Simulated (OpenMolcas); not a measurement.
# triplet SiCl2, step by step

Wanted: the energy (UHF/STO-3G), then the energy (CASSCF(2,2)/STO-3G), then the energy (CASPT2(2,2)/STO-3G), then the energy (SC-NEVPT2(2,2)/STO-3G), then a single-point energy (MRCI(2,2)/STO-3G) of triplet SiCl2. 

The calculation is run with OpenMolcas 26.06.

3 further runs of the same task are left out: 1 for a known fault of the program, 2 set aside as unsound or not needed.

### Step 1. Starting point

SiCl2 has 3 atoms, charge 0, and is taken as a triplet. As SMILES of the parent species, `Cl[Si]Cl`. The coordinates come from a GFN2-xTB relaxation. That shape belongs to the parent species and isn't relaxed for this state.

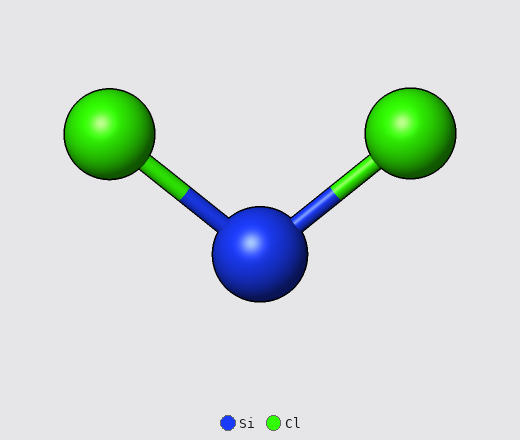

The structure, seen from a chosen angle (silicon blue, chlorine green).

### Step 2. The energy at UHF/STO-3G (run 1)

Input file step1.input:

```
* Cl2Si Hartree-Fock
>>> EXPORT MOLCAS_PRINT=2

&GATEWAY
 BasLib
 $CurrDir
 Coord
 3
 angstrom
 Si       0.005140      -0.006950      -0.869340
 Cl       1.581630      -0.018940       0.444080
 Cl      -1.586770       0.025890       0.425270
 Basis
 STO-3G
 Group
 NoSym

&SEWARD

&SCF
 UHF
 Spin
 3
 Scramble
 0.25
 PrOrbitals
 1 1
```

The basis set STO-3G is read from a file made from the Basis Set Exchange's data (not shown).

Started as:

```console
export MOLCAS_MEM=1860
pymolcas step1.input > step1.log
```

Log:

```text
--- Start Module: gateway ---
[...]
--- Stop Module: gateway /rc=_RC_ALL_IS_WELL_ ---
--- Start Module: seward ---
[...]
      Basis functions           27
--- Stop Module: seward /rc=_RC_ALL_IS_WELL_ ---
--- Start Module: scf ---
[...]
       Convergence after  15 Iterations
[...]
::    Total SCF energy                              -1194.7645539267
[...]
      Total spin, S                                     1.0006550006
[...]
      Total electronic charge=   48.000000
      Total            charge=   -0.000000
[...]
      Dipole Moment (debye):
      Origin of the operator (angstrom)=   -0.0004    0.0005    0.0621
                   X=  2.5623E-02               Y= -3.4261E-02               Z= -4.2850E+00           Total=  4.2852E+00
      Quadrupole Moment (debye*angstrom):
[...]
--- Stop Module: scf /rc=_RC_ALL_IS_WELL_ ---
[...]
```

Wall time 1.8 s (1 thread of Intel Xeon Platinum 8488C (Sapphire Rapids), shared host); peak memory 0.37 GiB.

### Step 3. The energy at CASSCF(2,2)/STO-3G (run 2)

Input file step2.inp:

```
&gateway
  baslib = $CurrDir
  coord
  3
  angstrom
  Si       0.005140      -0.006950      -0.869340
  Cl       1.581630      -0.018940       0.444080
  Cl      -1.586770       0.025890       0.425270
  basis = STO-3G
  group = NoSym

&seward

&rasscf
  fileorb = $CurrDir/step1.UnaOrb
  spin = 3
  nactel = 2 0 0
  inactive = 23
  ras2 = 2
  orblisting = Nothing
  orbappear = Compact
```

The basis set STO-3G is read from a file made from the Basis Set Exchange's data (not shown).

Started as:

```console
export MOLCAS_MEM=1860
pymolcas step2.inp > step2.log
```

Log:

```text
--- Start Module: gateway ---
[...]
--- Stop Module: gateway /rc=_RC_ALL_IS_WELL_ ---
--- Start Module: seward ---
[...]
      Basis functions           27
--- Stop Module: seward /rc=_RC_ALL_IS_WELL_ ---
--- Start Module: rasscf ---
[...]
      Number of active orbitals                  2
[...]
      Spin quantum number                      1.0
[...]
      Active orbitals                            2
[...]
      Number of CSFs                             1
[...]
      Number of root(s) required                 1
[...]
      Convergence after  7 iterations
[...]
      printout of CI-coefficients larger than  0.05 for root  1
      energy=   -1194.764106
      conf/sym  11     Coeff  Weight
             1  uu   1.00000 1.00000
      Natural orbitals and occupation numbers for root  1
      sym 1:   1.000000   1.000000
      ************************************************************************************************************************
      *                                                    Final results                                                     *
[...]
::    RASSCF root number  1 Total energy:  -1194.76410586
[...]
      Total electronic charge=   48.000000
      Total            charge=   -0.000000
[...]
      Dipole Moment (debye):
      Origin of the operator (angstrom)=   -0.0004    0.0005    0.0621
                   X=  2.5714E-02               Y= -3.4375E-02               Z= -4.2993E+00           Total=  4.2995E+00
      Quadrupole Moment (debye*angstrom):
[...]
--- Stop Module: rasscf /rc=_RC_ALL_IS_WELL_ ---
[...]
```

Wall time 1.8 s (1 thread of Intel Xeon Platinum 8488C (Sapphire Rapids), shared host); peak memory 0.37 GiB.

### Step 4. A single-point energy at CASPT2(2,2)/STO-3G (run 3)

Input file step3.input:

```
* Cl2Si CASPT2

&GATEWAY
 BasLib=$CurrDir
 Coord
 3
 angstrom
 Si       0.005140      -0.006950      -0.869340
 Cl       1.581630      -0.018940       0.444080
 Cl      -1.586770       0.025890       0.425270
 Basis=STO-3G
 Group=NoSym

&SEWARD

&RASSCF
 FileOrb=$CurrDir/step2.RasOrb
 Spin=3
 Nactel=2 0 0
 Inactive=23
 Ras2=2
 OrbListing=Nothing
 OrbAppear=Compact

&CASPT2
 Imaginary=0.1
 Frozen=15
```

The basis set STO-3G is read from a file made from the Basis Set Exchange's data (not shown).

Started as:

```console
export MOLCAS_MEM=1860
pymolcas step3.input > step3.log
```

Log:

```text
--- Start Module: gateway ---
[...]
--- Stop Module: gateway /rc=_RC_ALL_IS_WELL_ ---
[...]
      Basis functions           27
[...]
--- Start Module: rasscf ---
[...]
      Number of active orbitals                  2
[...]
      Spin quantum number                      1.0
[...]
      Active orbitals                            2
[...]
      Number of CSFs                             1
[...]
      Number of root(s) required                 1
[...]
      Convergence after  4 iterations
[...]
      printout of CI-coefficients larger than  0.05 for root  1
      energy=   -1194.764106
      conf/sym  11     Coeff  Weight
             1  uu   1.00000 1.00000
      Natural orbitals and occupation numbers for root  1
      sym 1:   1.000000   1.000000
      ************************************************************************************************************************
      *                                                    Final results                                                     *
[...]
::    RASSCF root number  1 Total energy:  -1194.76410586
[...]
      Total electronic charge=   48.000000
      Total            charge=   -0.000000
[...]
      Dipole Moment (debye):
      Origin of the operator (angstrom)=   -0.0004    0.0005    0.0621
                   X=  2.5713E-02               Y= -3.4375E-02               Z= -4.2993E+00           Total=  4.2995E+00
      Quadrupole Moment (debye*angstrom):
[...]
--- Stop Module: rasscf /rc=_RC_ALL_IS_WELL_ ---
--- Start Module: caspt2 ---
[...]
      E2 (Variational):          -0.0240942500
      Total energy:           -1194.7882001128
[...]
      Reference weight:           0.98462
[...]
::    CASPT2 Root  1     Total energy:  -1194.78820011
[...]
--- Stop Module: caspt2 /rc=_RC_ALL_IS_WELL_ ---
[...]
```

Run time: 1.8 s. Hardware: 1 thread of Intel Xeon Platinum 8488C (Sapphire Rapids), shared host; peak memory 0.37 GiB.

### Step 5. A single-point energy at SC-NEVPT2(2,2)/STO-3G (run 4)

Input file step4.input:

```
&GATEWAY
 BasLib
 $CurrDir
 Coord
 3
 angstrom
 Si       0.005140      -0.006950      -0.869340
 Cl       1.581630      -0.018940       0.444080
 Cl      -1.586770       0.025890       0.425270
 Basis
 STO-3G
 Group
 NoSym

&SEWARD

&RASSCF
 FileOrb
 $CurrDir/step2.RasOrb
 Spin
 3
 Nactel
 2 0 0
 Inactive
 23
 Ras2
 2
 OrbListing
 Nothing
 OrbAppear
 Compact

&CASPT2
 SC-NEVPT2
 Frozen
 15
```

The basis set STO-3G is read from a file made from the Basis Set Exchange's data (not shown).

Started as:

```console
export MOLCAS_MEM=1860
pymolcas step4.input > step4.log
```

Log:

```text
--- Start Module: gateway ---

                                              &GATEWAY

                       available to each process: 1.9 GB of memory, 1 thread

 Basis Set     1 Label: SI.STO-3G
 Basis set is read from library:.
 basistype.tbl is not found

 Basis Set     2 Label: CL.STO-3G
 Basis set is read from library:.
 basistype.tbl is not found

++    Symmetry information:
      ---------------------

                    Character Table for C1

[... 199 lines left out ...]
      Note: transformation to natural orbitals
[... 7 lines left out ...]
      Natural orbitals and occupation numbers for root  1
[... 20 lines left out ...]
      Final state energy(ies):
[... 60 lines left out ...]
      Natural orbitals for root   1 are written to the RASORB.1 file
[... 75 lines left out ...]
 Compute H0 matrices for state    1
[... 14 lines left out ...]
--- Stop Module: caspt2 /rc=-6 ---

.########################.
.# Non-zero return code #.
.########################.

    Timing: Wall=1.61 User=1.24 System=0.31
```

Wall time 1.8 s (1 thread of Intel Xeon Platinum 8488C (Sapphire Rapids), shared host); peak memory 0.37 GiB.

The job broke off with an error.

### Step 6. The energy at MRCI(2,2)/STO-3G (run 5)

Input file step5.input:

```
* Cl2Si MRCI
>>> EXPORT MOLCAS_PRINT=2
&GATEWAY
BasLib = $CurrDir
Coord
3
angstrom
Si       0.005140      -0.006950      -0.869340
Cl       1.581630      -0.018940       0.444080
Cl      -1.586770       0.025890       0.425270
Basis = STO-3G
Group = NoSym
&SEWARD
&RASSCF
FileOrb = $CurrDir/step2.RasOrb
Spin = 3
Nactel = 2 0 0
Inactive = 23
Ras2 = 2
OrbListing = Nothing
OrbAppear = Compact
&MOTRA
LumOrb
Frozen = 15
&GUGA
Electrons = 18
Spin = 3
Inactive = 8
Active = 2
CIAll = 1
&MRCI
SDCI
```

The basis set STO-3G is read from a file made from the Basis Set Exchange's data (not shown).

Started as:

```console
export MOLCAS_MEM=1860
pymolcas step5.input > step5.log
```

Log:

```text
--- Start Module: gateway ---
[...]
--- Stop Module: gateway /rc=_RC_ALL_IS_WELL_ ---
[...]
      Basis functions           27
[...]
      Number of active orbitals                  2
[...]
      Spin quantum number                      1.0
[...]
      Active orbitals                            2
[...]
      Number of CSFs                             1
[...]
      Number of root(s) required                 1
[...]
      Convergence after  4 iterations
[...]
      printout of CI-coefficients larger than  0.05 for root  1
      energy=   -1194.764106
      conf/sym  11     Coeff  Weight
             1  uu   1.00000 1.00000
      Natural orbitals and occupation numbers for root  1
      sym 1:   1.000000   1.000000
      ************************************************************************************************************************
      *                                                    Final results                                                     *
[...]
::    RASSCF root number  1 Total energy:  -1194.76410586
[...]
      Dipole Moment (debye):
      Origin of the operator (angstrom)=   -0.0004    0.0005    0.0621
                   X=  2.5713E-02               Y= -3.4375E-02               Z= -4.2993E+00           Total=  4.2995E+00
      Quadrupole Moment (debye*angstrom):
[...]
--- Start Module: guga ---
[...]
--- Stop Module: guga /rc=_RC_ALL_IS_WELL_ ---
--- Start Module: mrci ---
[...]
       (But an ACPF correction will be computed)
       USE THE DEFAULT ACPF G-VALUE GFAC=  0.11111111111111110
[...]
                      CI ENERGY: -1194.79669761
[...]
                ACPF CORRECTION:    -0.00101209
[...]
      Total electronic charge=   48.000000
      Total            charge=   -0.000000
[...]
     ACPF CORRECTION:     -0.00101209
[...]
  CI State   1     Total energy:  -1194.79669761     QDav:     -0.00114304     QACPF:     -0.00101209
[...]
```

It took 1.9 s on 1 thread of Intel Xeon Platinum 8488C (Sapphire Rapids), shared host; peak memory 0.37 GiB.

### Step 7. Results

| quantity | value |
| --- | --- |
| run 1, UHF/STO-3G: total energy | -1194.76455 Eh |
| run 1, UHF/STO-3G: dipole moment | 4.29 D |
| run 1, UHF/STO-3G: HOMO energy (highest over α and β) | -6.44 eV |
| run 1, UHF/STO-3G: LUMO energy (lowest over α and β) | 1.60 eV |
| run 1, UHF/STO-3G: ⟨S²⟩ | 2.002 |
| run 2, CASSCF(2,2)/STO-3G: total energy | -1194.76411 Eh |
| run 2, CASSCF(2,2)/STO-3G: dipole moment (CASSCF density) | 4.30 D |
| run 3, CASPT2(2,2)/STO-3G: total energy | -1194.78820 Eh |
| run 3, CASPT2(2,2)/STO-3G: dipole moment (CASSCF density) | 4.30 D |
| run 5, MRCI(2,2)/STO-3G: total energy | -1194.79670 Eh |
| run 5, MRCI(2,2)/STO-3G: dipole moment (CASSCF density) | 4.30 D |
| run 4, SC-NEVPT2(2,2)/STO-3G | no result (crashed) |

What this shows: Mulliken charges (run 2, CASSCF(2,2)/STO-3G) run from -0.34 on Cl2 to +0.69 on Si1; they depend strongly on the basis. Mulliken charges (run 3, CASPT2(2,2)/STO-3G) of the CASSCF density run from -0.34 on Cl2 to +0.69 on Si1. Mulliken charges (run 5, MRCI(2,2)/STO-3G) of the CASSCF density run from -0.34 on Cl2 to +0.69 on Si1. 1 of the 5 runs did not end normally.
